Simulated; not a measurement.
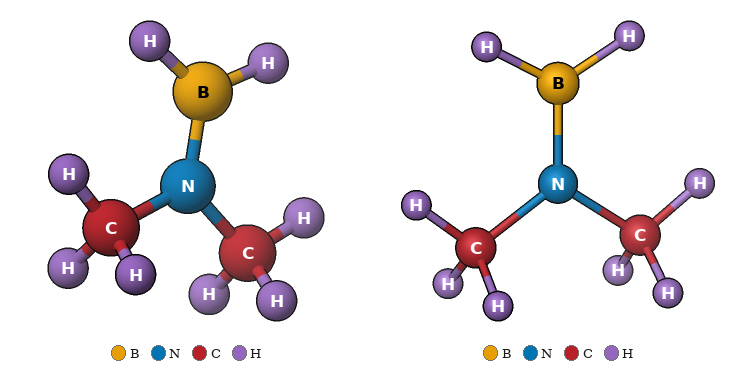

Two views of one molecule.

What does the picture show?

It has 12 atoms: 2 carbon, 8 hydrogen, 1 boron and 1 nitrogen (C₂H₈BN). SMILES: `BN(C)C`. It has no ring. Among its groups: B–H bond. Coordination: 1 B trigonal planar; 1 N trigonal planar; 2 C tetrahedral.

More results for the same structure follow; atom numbers are the same in all pictures, views and colours differ. The geometry was computed by an optimisation with PBE0-D4/def2-TZVP.

### Levels of theory compared

Program: an electronic-structure code.

Compare vertical IP (eV), HOMO–LUMO gap (eV), HOMO energy (eV) at these levels: B3LYP-D4/def2-TZVPP; PBE-D4/def2-TZVPP; PBE0-D4/def2-TZVPP; r2SCAN-D4/def2-TZVPP; ωB97M-V/def2-TZVPP; ωB97X-V/def2-TZVPP.

```tsv
level	vertical IP (eV)	HOMO–LUMO gap (eV)	HOMO energy (eV)
B3LYP-D4/def2-TZVPP	9.62	7.15	−7.22
PBE-D4/def2-TZVPP	9.51	5.46	−6.22
PBE0-D4/def2-TZVPP	9.54	7.60	−7.44
r2SCAN-D4/def2-TZVPP	9.43	6.01	−6.40
ωB97M-V/def2-TZVPP	9.62	11.64	−9.75
ωB97X-V/def2-TZVPP	9.60	12.01	−9.81
```

### Charges

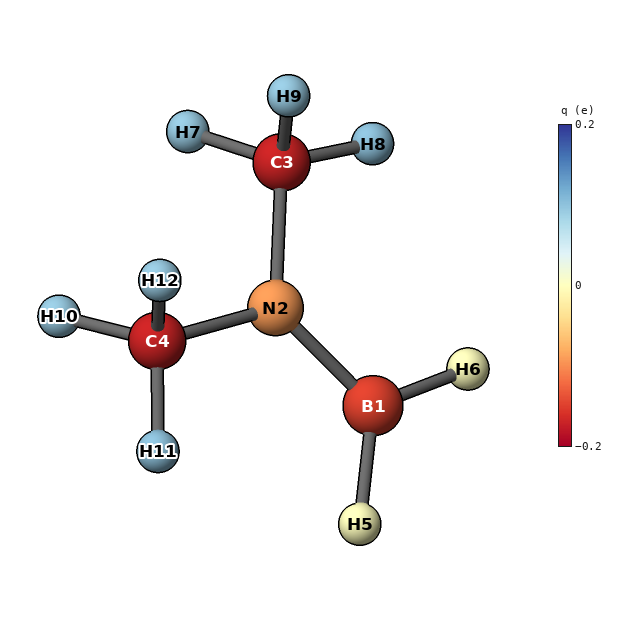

Atoms are coloured by their Mulliken charges. Method: RKS B3LYP-D4/def2-TZVPP.

Question: Which atom carries the highest charge (most positive or least negative)?

Answer: H8, H11 (0.10 e).

Question: And the lowest?

Answer: C3, C4 (−0.17 e).

Give the Mulliken charges atom by atom.

```
atom  value (e)
  B1      −0.15
  N2      −0.09
  C3      −0.17
  C4      −0.17
  H5       0.00
  H6       0.00
  H7       0.09
  H8       0.10
  H9       0.09
 H10       0.09
 H11       0.10
 H12       0.09
```

### Dipole moment

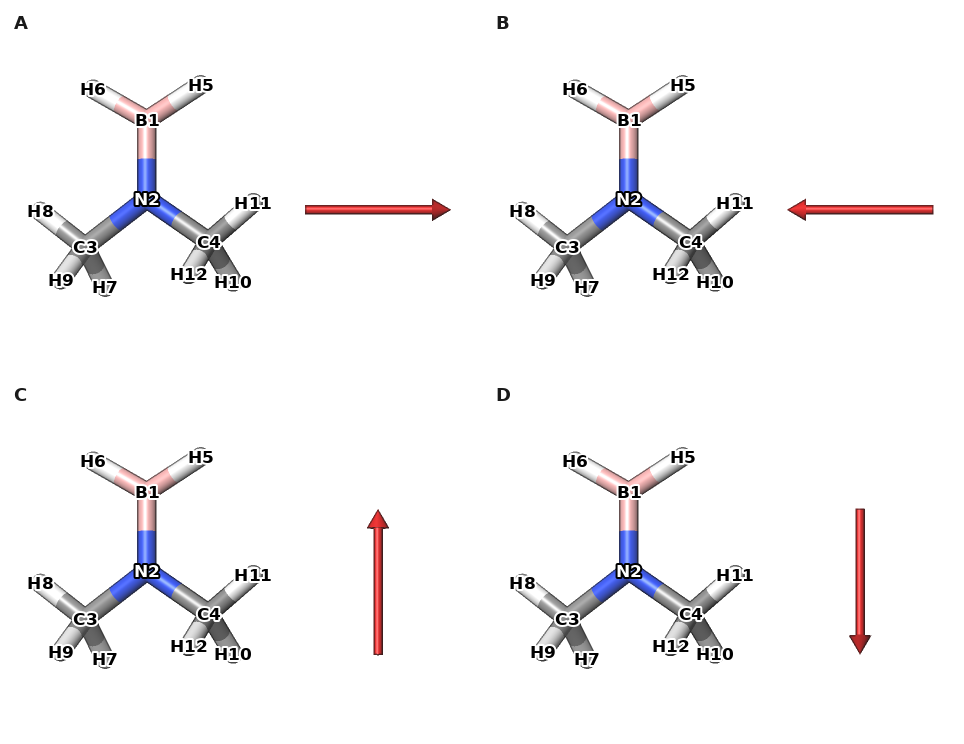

The same molecule four times, each with an arrow. Level of theory: RKS PBE0-D4/def2-TZVP.

Question: Which arrow points along the dipole moment, from the negative to the positive end?

Answer: D. The dipole moment is 2.00 D; it points from the side of H5, H6 to the side of H7, H9, H10, H12 (the outermost atoms at the two ends).

Mulliken values depend strongly on the basis set and can even reverse the polarity of a bond.

Run times: 13 timed runs behind this (inputs of 12 atoms) needed 6 to 36 s of wall time each (median 12 s), on 2 threads (processor not recorded). Among them: PBE0-D4/def2-TZVPP single point, 6 s; PBE-D4/def2-TZVPP, 8.5 s; PBE0-D4/def2-TZVPP, 10 s; r2SCAN-D4/def2-TZVPP, 16 s; wB97M-V/def2-TZVPP, 24 s; PBE0-D4/def2-TZVP relaxation, 36 s. Each time covers all that its run computed. The program was a development build.
